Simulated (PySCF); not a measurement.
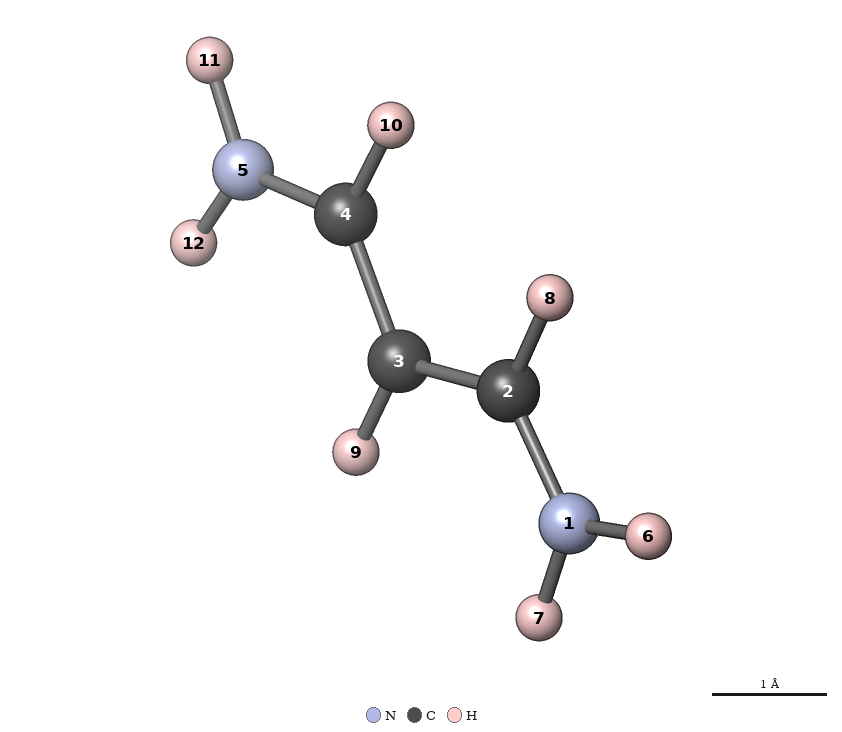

Orthographic view with a scale bar. State: charge +1, singlet. The computed structure is the end point of a PBE0-D3(BJ)/def2-SVP optimisation. No frequency run is at hand to confirm it as a minimum.

Give an XYZ file in the frame of the picture: x to the right, y up, z towards the viewer, origin at the mean of the atomic positions.

```xyz
12
C3H7N2
N    1.38  -1.69   1.01
C    0.85  -0.51   0.76
C   -0.12  -0.25  -0.20
C   -0.59   1.05  -0.35
N   -1.50   1.44  -1.21
H    2.08  -1.80   1.74
H    1.12  -2.52   0.50
H    1.21   0.31   1.39
H   -0.50  -1.06  -0.83
H   -0.19   1.83   0.30
H   -1.80   2.41  -1.26
H   -1.94   0.79  -1.86
```

The PBE0-D3(BJ)/def2-SVP geometry optimisation behind this (12 atoms in its input) took 28 s (wall time) on one thread of Arm Neoverse V2, with a peak memory of 0.4 GiB. The host was shared with other jobs.
